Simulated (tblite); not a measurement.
**Run report: C2H4Cl3FSi, geometry relaxation**

- system: C2H4Cl3FSi, SMILES F[SiH2]C(Cl)(Cl)CCl
- method: GFN2-xTB geometry optimisation, gas phase (tblite 0.8.0)

It belongs to a series of runs on one base structure; here: Ge replaced by Si.

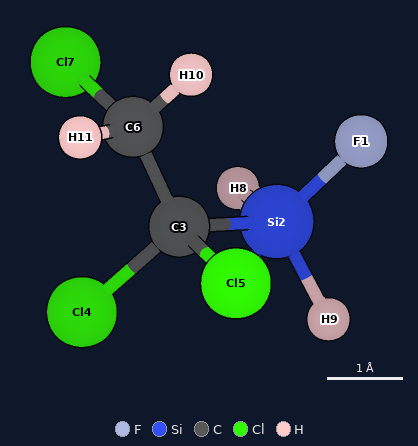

*The input geometry (ball-and-stick view, seen at a tilt; atoms are numbered from 1 in the order of the input).*

Bond lengths as drawn: C–C 1.54 Å, C–Cl 1.80 to 1.82 Å, C–H 1.09 to 1.10 Å, C–Si 1.85 Å, F–Si 1.62 Å and H–Si 1.49 Å.

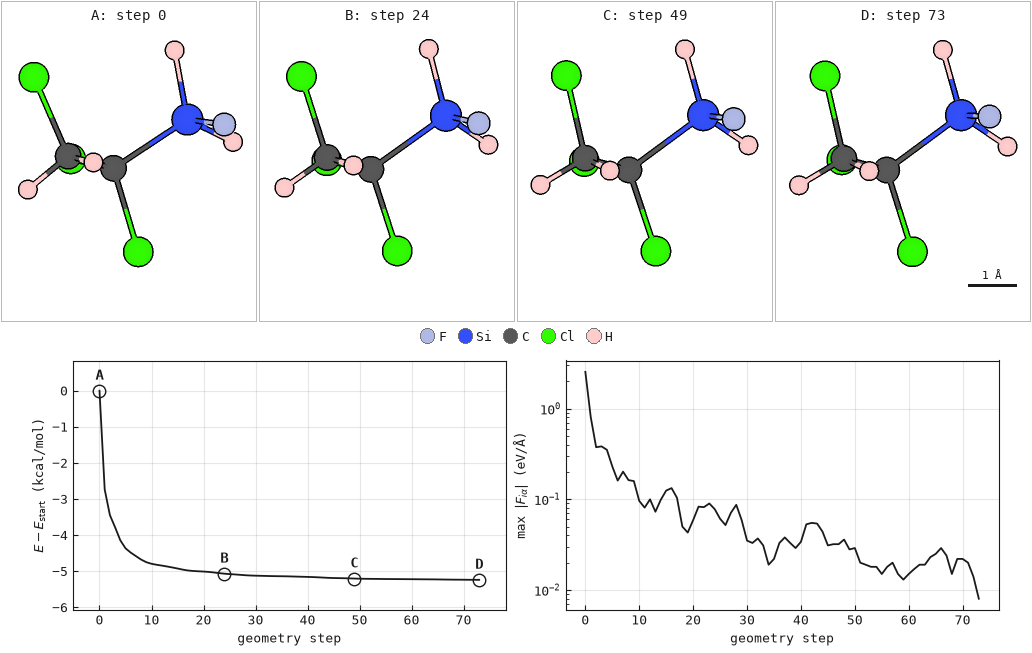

*Frames of the relaxation (ball-and-stick view, seen at a tilt) above the curves, on which the letters mark them (steps are counted from 0).*

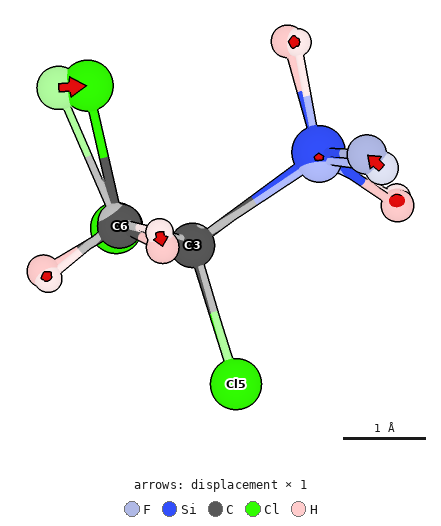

*Start (faint) and end (solid) with the displacements as red arrows, at true length (ball-and-stick view, seen at a tilt). The two geometries are laid on each other by the best rigid fit.*

Over 73 geometry steps the energy falls by 5.24 kcal/mol. Largest force component: 2.6 eV/Å at the start, 0.008 eV/Å at the end. Cl7 moves most after the best rigid fit: 0.36 Å. Largest moves by element: Cl 0.36 Å, F 0.25 Å, H 0.19 Å, Si 0.10 Å, C 0.06 Å. Among the contacts that change: Si2–C3 1.850 → 1.931 Å, Si2–H8 1.487 → 1.446 Å, C3–Cl4 1.820 → 1.785 Å, C3–C6 1.538 → 1.510 Å. Among the angles that change: H8–Si2–H9 107.7° → 118.8°, C3–Si2–H9 113.1° → 107.4°, C3–C6–Cl7 114.4° → 109.0°. (Atoms are counted from 1 in the order of the input.)

These pictures come from the run below.

Input file
```
{"job": {"kind": "relax", "xc": "GFN2-xTB", "basis": "xTB"}, "charge": 0, "multiplicity": 1}
F      1.847800    -0.661600     1.285000
Si     1.357800    -0.580300    -0.257800
C     -0.474400    -0.322800    -0.286700
Cl    -0.993900    -0.147500    -2.021700
Cl    -1.237500    -1.857500     0.330100
C     -1.035000     0.834500     0.557300
Cl    -0.486200     2.464500     0.037200
H      2.112600     0.533900    -0.891100
H      1.780800    -1.850000    -0.921400
H     -0.738400     0.732000     1.614800
H     -2.128200     0.857400     0.528400
```

The first line tells a small driver script what to run in tblite; the rest is the geometry in Å.

Command:
```bash
OMP_NUM_THREADS=1 python <driver script> task.json out
```

Log
```
step      E/eV     max force
  0    -720.85792    2.624
  1    -720.97653    0.889
  2    -721.00727    0.402
  3    -721.02194    0.389
  4    -721.03750    0.378
  5    -721.04711    0.253
  6    -721.05231    0.169
  7    -721.05650    0.216
  8    -721.06066    0.213
  9    -721.06381    0.190
 10    -721.06574    0.110
 11    -721.06693    0.087
 12    -721.06791    0.110
 13    -721.06899    0.090
 14    -721.07014    0.102
 15    -721.07140    0.126
 16    -721.07272    0.136
 17    -721.07376    0.109
 18    -721.07437    0.061
 19    -721.07473    0.055
 20    -721.07506    0.061
 21    -721.07551    0.085
 22    -721.07617    0.085
 23    -721.07694    0.094
 24    -721.07761    0.080
 25    -721.07809    0.072
 26    -721.07850    0.070
 27    -721.07897    0.073
 28    -721.07947    0.089
 29    -721.07981    0.060
 30    -721.08002    0.037
 31    -721.08017    0.035
 32    -721.08034    0.039
 33    -721.08050    0.033
 34    -721.08061    0.027
 35    -721.08069    0.026
 36    -721.08080    0.037
 37    -721.08096    0.044
 38    -721.08114    0.038
 39    -721.08132    0.035
 40    -721.08149    0.037
 41    -721.08169    0.058
 42    -721.08196    0.067
 43    -721.08230    0.058
 44    -721.08262    0.047
 45    -721.08282    0.034
 46    -721.08295    0.034
 47    -721.08308    0.033
 48    -721.08325    0.037
 49    -721.08346    0.039
 50    -721.08365    0.035
 51    -721.08376    0.027
 52    -721.08383    0.023
 53    -721.08388    0.021
 54    -721.08395    0.021
 55    -721.08402    0.020
 56    -721.08407    0.021
 57    -721.08411    0.021
 58    -721.08415    0.020
 59    -721.08420    0.018
 60    -721.08425    0.020
 61    -721.08431    0.022
 62    -721.08436    0.020
 63    -721.08440    0.021
 64    -721.08445    0.024
 65    -721.08452    0.034
 66    -721.08461    0.038
 67    -721.08470    0.032
 68    -721.08477    0.021
 69    -721.08482    0.023
 70    -721.08488    0.031
 71    -721.08495    0.030
 72    -721.08499    0.017
 73    -721.08500    0.010
```

Trajectory as extended XYZ (Å, eV, eV/Å), 20 of the 74 frames kept, from step=0 to step=73
```
11
Properties=species:S:1:pos:R:3:forces:R:3 step=0 energy=-720.85792
F     1.8478   -0.6616    1.2850   -0.3120   0.0400  -0.4420
Si    1.3578   -0.5803   -0.2578    2.5520  -0.3280  -0.5140
C    -0.4744   -0.3228   -0.2867   -1.7050   0.4860   0.0600
Cl   -0.9939   -0.1475   -2.0217    0.1530   0.0460   0.6330
Cl   -1.2375   -1.8575    0.3301    0.1400   0.5070  -0.0770
C    -1.0350    0.8345    0.5573   -0.1500  -0.2150   0.1380
Cl   -0.4862    2.4645    0.0372    0.0610  -0.5850  -0.0600
H     2.1126    0.5339   -0.8911   -0.4580  -0.3040   0.3880
H     1.7808   -1.8500   -0.9214   -0.4370   0.5190   0.4550
H    -0.7384    0.7320    1.6148    0.1040  -0.1180  -0.4210
H    -2.1282    0.8574    0.5284    0.0520  -0.0480  -0.1620
11
Properties=species:S:1:pos:R:3:forces:R:3 step=4 energy=-721.03750
F     1.8305   -0.6599    1.2654    0.0060   0.0000   0.0720
Si    1.4366   -0.5836   -0.2848   -0.3520   0.1320   0.0390
C    -0.4898   -0.3067   -0.2816    0.2310  -0.0150   0.0530
Cl   -0.9921   -0.1358   -1.9815   -0.0420   0.1220  -0.0490
Cl   -1.2334   -1.8202    0.3307    0.0020   0.0140   0.0960
C    -1.0537    0.8244    0.5603    0.0370  -0.0830  -0.0220
Cl   -0.4747    2.4139    0.0262    0.1380  -0.0670  -0.1390
H     2.0971    0.5443   -0.8740    0.1130   0.3350  -0.0510
H     1.7529   -1.8444   -0.8979   -0.0700  -0.2600  -0.0160
H    -0.7256    0.7145    1.5934   -0.0020  -0.1200   0.0500
H    -2.1424    0.8560    0.5178   -0.0600  -0.0570  -0.0330
11
Properties=species:S:1:pos:R:3:forces:R:3 step=8 energy=-721.06066
F     1.8236   -0.6579    1.2623   -0.0130   0.0340  -0.0860
Si    1.4314   -0.5666   -0.2947    0.1470   0.0020  -0.0340
C    -0.4788   -0.3065   -0.2773   -0.1380  -0.0500  -0.0700
Cl   -0.9968   -0.1117   -1.9755   -0.0150   0.0170  -0.0210
Cl   -1.2293   -1.8090    0.3473    0.0300  -0.0750   0.0170
C    -1.0531    0.8130    0.5609    0.0510   0.0360   0.0040
Cl   -0.4465    2.3847   -0.0002    0.0620  -0.0420  -0.0080
H     2.1012    0.5896   -0.8681   -0.0840  -0.0750   0.0920
H     1.7251   -1.8667   -0.8834   -0.0990   0.1630   0.0940
H    -0.7254    0.6899    1.5944   -0.0500   0.0060   0.0190
H    -2.1461    0.8439    0.5082    0.1100  -0.0150  -0.0070
11
Properties=species:S:1:pos:R:3:forces:R:3 step=12 energy=-721.06791
F     1.8217   -0.6507    1.2540    0.0210   0.0380   0.0460
Si    1.4325   -0.5563   -0.2997   -0.1000   0.0200   0.0400
C    -0.4848   -0.3144   -0.2838    0.0380  -0.0050   0.0160
Cl   -1.0039   -0.1011   -1.9787   -0.0460  -0.0470   0.0150
Cl   -1.2227   -1.8182    0.3547    0.0230  -0.0190  -0.0580
C    -1.0435    0.8089    0.5598   -0.0060  -0.0440  -0.0160
Cl   -0.4230    2.3686   -0.0112    0.0570  -0.0210   0.0310
H     2.0937    0.6026   -0.8545    0.0030   0.0440  -0.0020
H     1.7010   -1.8579   -0.8679    0.0000  -0.0350  -0.0370
H    -0.7322    0.6819    1.5981    0.0270   0.0150  -0.0210
H    -2.1332    0.8393    0.5034   -0.0170   0.0540  -0.0150
11
Properties=species:S:1:pos:R:3:forces:R:3 step=15 energy=-721.07140
F     1.8240   -0.6376    1.2551   -0.0040   0.0290   0.0500
Si    1.4226   -0.5489   -0.2959    0.0910  -0.0190   0.0090
C    -0.4846   -0.3209   -0.2866   -0.1250   0.0060   0.0170
Cl   -1.0178   -0.1070   -1.9763   -0.0220  -0.0360  -0.0190
Cl   -1.2142   -1.8293    0.3452    0.0030  -0.0390  -0.0160
C    -1.0393    0.8009    0.5561   -0.0380   0.0580   0.0370
Cl   -0.3983    2.3536   -0.0084    0.0650   0.0260  -0.0060
H     2.0856    0.6115   -0.8440    0.0070   0.0470  -0.0220
H     1.6863   -1.8514   -0.8642    0.0240  -0.0400  -0.0390
H    -0.7309    0.6821    1.5952    0.0230  -0.0510   0.0120
H    -2.1280    0.8496    0.4979   -0.0240   0.0170  -0.0220
11
Properties=species:S:1:pos:R:3:forces:R:3 step=19 energy=-721.07473
F     1.8245   -0.6200    1.2622   -0.0270   0.0120  -0.0200
Si    1.4234   -0.5442   -0.2914   -0.0200   0.0050  -0.0150
C    -0.4948   -0.3260   -0.2873    0.0430   0.0000  -0.0070
Cl   -1.0355   -0.1189   -1.9766   -0.0040  -0.0070   0.0020
Cl   -1.2071   -1.8460    0.3345   -0.0190   0.0090   0.0290
C    -1.0404    0.8011    0.5567    0.0110  -0.0140  -0.0110
Cl   -0.3645    2.3420   -0.0055    0.0170  -0.0070   0.0070
H     2.0780    0.6251   -0.8370   -0.0040  -0.0140  -0.0090
H     1.6776   -1.8491   -0.8661    0.0410   0.0190   0.0050
H    -0.7277    0.6737    1.5940   -0.0400  -0.0370   0.0020
H    -2.1281    0.8650    0.4906    0.0030   0.0350   0.0160
11
Properties=species:S:1:pos:R:3:forces:R:3 step=23 energy=-721.07694
F     1.8127   -0.6036    1.2605   -0.0070  -0.0020   0.0150
Si    1.4224   -0.5406   -0.2953   -0.0490   0.0170   0.0030
C    -0.4958   -0.3299   -0.2901   -0.0900  -0.0250   0.0060
Cl   -1.0476   -0.1306   -1.9762    0.0110   0.0010   0.0080
Cl   -1.2100   -1.8516    0.3399    0.0190   0.0610   0.0070
C    -1.0386    0.7994    0.5549    0.0020  -0.0250   0.0060
Cl   -0.3348    2.3321    0.0007    0.0030  -0.0360   0.0530
H     2.0725    0.6294   -0.8386    0.0210   0.0240  -0.0370
H     1.6917   -1.8416   -0.8666    0.0360  -0.0230  -0.0050
H    -0.7411    0.6514    1.5946    0.0080   0.0270  -0.0100
H    -2.1259    0.8882    0.4903    0.0460  -0.0190  -0.0450
11
Properties=species:S:1:pos:R:3:forces:R:3 step=27 energy=-721.07897
F     1.7993   -0.5879    1.2597   -0.0140  -0.0010  -0.0150
Si    1.4145   -0.5340   -0.2992    0.0260   0.0000  -0.0080
C    -0.5069   -0.3374   -0.2923    0.0710   0.0160  -0.0040
Cl   -1.0593   -0.1410   -1.9770   -0.0190   0.0100  -0.0160
Cl   -1.2115   -1.8502    0.3479   -0.0330  -0.0400   0.0240
C    -1.0364    0.7945    0.5545   -0.0070   0.0060   0.0030
Cl   -0.3035    2.3161    0.0178    0.0310   0.0210   0.0280
H     2.0686    0.6353   -0.8464   -0.0210  -0.0210  -0.0170
H     1.7100   -1.8347   -0.8655   -0.0060   0.0250   0.0230
H    -0.7508    0.6363    1.5951    0.0140   0.0140   0.0170
H    -2.1185    0.9057    0.4796   -0.0420  -0.0300  -0.0340
11
Properties=species:S:1:pos:R:3:forces:R:3 step=31 energy=-721.08017
F     1.7885   -0.5796    1.2576    0.0090   0.0060   0.0120
Si    1.4139   -0.5303   -0.3029    0.0060  -0.0020   0.0050
C    -0.5068   -0.3399   -0.2936   -0.0180  -0.0060   0.0060
Cl   -1.0678   -0.1453   -1.9776    0.0010   0.0010   0.0310
Cl   -1.2172   -1.8514    0.3565    0.0120   0.0130  -0.0220
C    -1.0363    0.7923    0.5547    0.0120   0.0050  -0.0100
Cl   -0.2815    2.3105    0.0356    0.0000   0.0130   0.0120
H     2.0639    0.6357   -0.8576   -0.0050   0.0090  -0.0230
H     1.7228   -1.8287   -0.8616   -0.0080  -0.0220   0.0020
H    -0.7556    0.6306    1.5970   -0.0330  -0.0040  -0.0120
H    -2.1185    0.9089    0.4660    0.0240  -0.0140  -0.0010
11
Properties=species:S:1:pos:R:3:forces:R:3 step=35 energy=-721.08069
F     1.7862   -0.5741    1.2585    0.0140   0.0110  -0.0070
Si    1.4153   -0.5293   -0.3034    0.0030  -0.0060  -0.0010
C    -0.5060   -0.3414   -0.2931    0.0160   0.0100   0.0000
Cl   -1.0724   -0.1464   -1.9727    0.0020   0.0070  -0.0220
Cl   -1.2177   -1.8514    0.3558    0.0090  -0.0030   0.0000
C    -1.0339    0.7924    0.5529   -0.0060  -0.0030   0.0150
Cl   -0.2712    2.3111    0.0461   -0.0130  -0.0100   0.0040
H     2.0595    0.6368   -0.8674   -0.0080  -0.0120  -0.0060
H     1.7251   -1.8301   -0.8582   -0.0080  -0.0060   0.0110
H    -0.7646    0.6275    1.5966   -0.0040  -0.0080   0.0210
H    -2.1150    0.9075    0.4588   -0.0060   0.0210  -0.0140
11
Properties=species:S:1:pos:R:3:forces:R:3 step=38 energy=-721.08114
F     1.7873   -0.5638    1.2579    0.0190   0.0100  -0.0130
Si    1.4171   -0.5292   -0.3045   -0.0300   0.0040  -0.0020
C    -0.5051   -0.3416   -0.2926    0.0230   0.0090  -0.0190
Cl   -1.0772   -0.1467   -1.9727    0.0200   0.0130   0.0050
Cl   -1.2143   -1.8514    0.3545   -0.0010  -0.0220   0.0120
C    -1.0327    0.7917    0.5548   -0.0220  -0.0310  -0.0010
Cl   -0.2612    2.3066    0.0589    0.0170   0.0240   0.0010
H     2.0527    0.6360   -0.8789    0.0080  -0.0100  -0.0060
H     1.7260   -1.8330   -0.8520   -0.0030  -0.0080   0.0120
H    -0.7760    0.6203    1.6010    0.0010  -0.0030   0.0050
H    -2.1112    0.9137    0.4475   -0.0330   0.0130   0.0060
11
Properties=species:S:1:pos:R:3:forces:R:3 step=42 energy=-721.08196
F     1.7996   -0.5496    1.2532    0.0100   0.0110  -0.0100
Si    1.4169   -0.5311   -0.3062    0.0180   0.0030  -0.0080
C    -0.5015   -0.3385   -0.2933   -0.0550  -0.0170   0.0350
Cl   -1.0728   -0.1397   -1.9715    0.0180   0.0040  -0.0030
Cl   -1.2072   -1.8544    0.3524    0.0010   0.0030  -0.0090
C    -1.0369    0.7887    0.5576   -0.0030   0.0490  -0.0140
Cl   -0.2550    2.3089    0.0774    0.0000  -0.0360   0.0220
H     2.0465    0.6280   -0.8992    0.0180  -0.0070  -0.0060
H     1.7227   -1.8428   -0.8385   -0.0060   0.0080   0.0120
H    -0.7931    0.6130    1.6073   -0.0070  -0.0010  -0.0420
H    -2.1138    0.9201    0.4349    0.0050  -0.0170   0.0240
11
Properties=species:S:1:pos:R:3:forces:R:3 step=46 energy=-721.08295
F     1.8130   -0.5202    1.2440    0.0050   0.0130   0.0050
Si    1.4152   -0.5285   -0.3113    0.0010   0.0130   0.0060
C    -0.5058   -0.3397   -0.2901    0.0230   0.0080  -0.0110
Cl   -1.0699   -0.1342   -1.9703   -0.0010  -0.0160  -0.0130
Cl   -1.2000   -1.8604    0.3506   -0.0320   0.0060  -0.0110
C    -1.0432    0.7885    0.5580    0.0000  -0.0190   0.0100
Cl   -0.2290    2.2989    0.1124    0.0020  -0.0070  -0.0040
H     2.0401    0.6192   -0.9297    0.0180  -0.0020  -0.0130
H     1.7216   -1.8506   -0.8166   -0.0120   0.0070   0.0010
H    -0.8205    0.5968    1.6082   -0.0040   0.0030   0.0160
H    -2.1161    0.9331    0.4188    0.0010  -0.0050   0.0130
11
Properties=species:S:1:pos:R:3:forces:R:3 step=50 energy=-721.08365
F     1.8250   -0.4871    1.2381   -0.0010   0.0170   0.0040
Si    1.4160   -0.5214   -0.3138   -0.0020   0.0000  -0.0010
C    -0.5060   -0.3406   -0.2900   -0.0290  -0.0160  -0.0100
Cl   -1.0691   -0.1370   -1.9732    0.0160   0.0050   0.0250
Cl   -1.2053   -1.8628    0.3437   -0.0100   0.0080  -0.0090
C    -1.0468    0.7838    0.5613    0.0060  -0.0110   0.0010
Cl   -0.2028    2.2845    0.1442    0.0020   0.0210  -0.0100
H     2.0400    0.6106   -0.9617    0.0070  -0.0020  -0.0030
H     1.7173   -1.8529   -0.7969   -0.0030   0.0000  -0.0010
H    -0.8476    0.5817    1.6140    0.0210  -0.0160   0.0160
H    -2.1154    0.9438    0.4083   -0.0060  -0.0050  -0.0130
11
Properties=species:S:1:pos:R:3:forces:R:3 step=54 energy=-721.08395
F     1.8291   -0.4888    1.2389   -0.0070   0.0150  -0.0030
Si    1.4165   -0.5216   -0.3124   -0.0050  -0.0030   0.0040
C    -0.5064   -0.3404   -0.2891    0.0180   0.0070   0.0080
Cl   -1.0607   -0.1336   -1.9729   -0.0030   0.0100  -0.0060
Cl   -1.2116   -1.8605    0.3398   -0.0100  -0.0100   0.0000
C    -1.0474    0.7835    0.5627    0.0030   0.0020   0.0030
Cl   -0.2151    2.2897    0.1348   -0.0090  -0.0100   0.0010
H     2.0474    0.6081   -0.9591   -0.0110  -0.0080   0.0040
H     1.7109   -1.8537   -0.7983    0.0030   0.0000   0.0000
H    -0.8388    0.5845    1.6152    0.0060  -0.0030  -0.0140
H    -2.1184    0.9356    0.4145    0.0140   0.0000   0.0020
11
Properties=species:S:1:pos:R:3:forces:R:3 step=58 energy=-721.08415
F     1.8316   -0.4665    1.2362   -0.0040   0.0060   0.0070
Si    1.4153   -0.5200   -0.3131    0.0070  -0.0070   0.0000
C    -0.5065   -0.3422   -0.2879   -0.0120  -0.0060  -0.0150
Cl   -1.0597   -0.1309   -1.9722    0.0010   0.0080  -0.0030
Cl   -1.2167   -1.8633    0.3358    0.0030   0.0050  -0.0030
C    -1.0468    0.7807    0.5645    0.0010  -0.0030  -0.0040
Cl   -0.2038    2.2835    0.1492    0.0040  -0.0010   0.0000
H     2.0438    0.6022   -0.9736   -0.0070   0.0050  -0.0040
H     1.7103   -1.8552   -0.7888    0.0070  -0.0100   0.0040
H    -0.8471    0.5737    1.6167    0.0040   0.0080   0.0040
H    -2.1149    0.9407    0.4073   -0.0060  -0.0040   0.0130
11
Properties=species:S:1:pos:R:3:forces:R:3 step=61 energy=-721.08431
F     1.8303   -0.4559    1.2369   -0.0050  -0.0040   0.0000
Si    1.4155   -0.5214   -0.3125   -0.0070   0.0000  -0.0060
C    -0.5072   -0.3434   -0.2904    0.0020  -0.0090   0.0170
Cl   -1.0579   -0.1261   -1.9732   -0.0070   0.0000  -0.0140
Cl   -1.2208   -1.8640    0.3333    0.0080   0.0110  -0.0170
C    -1.0459    0.7785    0.5647    0.0030   0.0040   0.0010
Cl   -0.2022    2.2810    0.1514    0.0090   0.0100  -0.0070
H     2.0410    0.6003   -0.9772   -0.0040  -0.0010  -0.0030
H     1.7113   -1.8581   -0.7853    0.0070   0.0000   0.0150
H    -0.8449    0.5719    1.6165    0.0060  -0.0050   0.0070
H    -2.1139    0.9400    0.4099   -0.0120  -0.0060   0.0070
11
Properties=species:S:1:pos:R:3:forces:R:3 step=65 energy=-721.08452
F     1.8282   -0.4489    1.2379   -0.0040  -0.0100  -0.0050
Si    1.4153   -0.5240   -0.3119   -0.0030   0.0070   0.0030
C    -0.5068   -0.3438   -0.2908   -0.0080   0.0250  -0.0220
Cl   -1.0540   -0.1188   -1.9769    0.0010  -0.0050   0.0190
Cl   -1.2254   -1.8618    0.3252   -0.0020  -0.0150  -0.0060
C    -1.0445    0.7776    0.5660   -0.0010   0.0020   0.0050
Cl   -0.2070    2.2830    0.1469   -0.0070  -0.0080  -0.0020
H     2.0386    0.5967   -0.9800    0.0010   0.0000  -0.0070
H     1.7128   -1.8626   -0.7783    0.0050   0.0030   0.0170
H    -0.8366    0.5720    1.6171    0.0060  -0.0030  -0.0020
H    -2.1151    0.9332    0.4188    0.0120   0.0050   0.0000
11
Properties=species:S:1:pos:R:3:forces:R:3 step=69 energy=-721.08482
F     1.8252   -0.4238    1.2352    0.0000  -0.0070   0.0120
Si    1.4122   -0.5231   -0.3127    0.0090   0.0060  -0.0010
C    -0.5092   -0.3425   -0.2954    0.0010  -0.0220   0.0060
Cl   -1.0532   -0.1099   -1.9792   -0.0130   0.0110  -0.0050
Cl   -1.2312   -1.8649    0.3095   -0.0010  -0.0050   0.0020
C    -1.0426    0.7743    0.5695    0.0010  -0.0060  -0.0070
Cl   -0.1968    2.2762    0.1568   -0.0100   0.0060   0.0020
H     2.0297    0.5890   -0.9994    0.0120   0.0060  -0.0120
H     1.7183   -1.8684   -0.7528   -0.0030   0.0010   0.0080
H    -0.8349    0.5614    1.6191    0.0060  -0.0030  -0.0060
H    -2.1122    0.9344    0.4234   -0.0020   0.0140   0.0000
11
Properties=species:S:1:pos:R:3:forces:R:3 step=73 energy=-721.08500
F     1.8211   -0.4208    1.2371   -0.0010   0.0030  -0.0020
Si    1.4126   -0.5218   -0.3124    0.0000   0.0000   0.0030
C    -0.5102   -0.3442   -0.2978    0.0040   0.0040  -0.0010
Cl   -1.0556   -0.1039   -1.9804   -0.0080   0.0020  -0.0030
Cl   -1.2343   -1.8670    0.3029    0.0040   0.0030   0.0010
C    -1.0409    0.7723    0.5697   -0.0010  -0.0020   0.0000
Cl   -0.1996    2.2761    0.1543    0.0010   0.0010   0.0000
H     2.0293    0.5884   -1.0046    0.0050  -0.0080   0.0030
H     1.7206   -1.8700   -0.7419   -0.0010   0.0020   0.0000
H    -0.8267    0.5589    1.6179   -0.0010  -0.0030  -0.0020
H    -2.1110    0.9346    0.4292   -0.0010  -0.0030   0.0010
```

Summary

| quantity | value |
| --- | --- |
| outcome | converged |
| total energy | −721.0850 eV |
| hardware | 1 CPU thread, shared host |
| wall time | 0.56 s |
| peak memory | 0.18 GiB |

Hardware: one thread of Arm Neoverse V1. The machine was shared with other jobs.
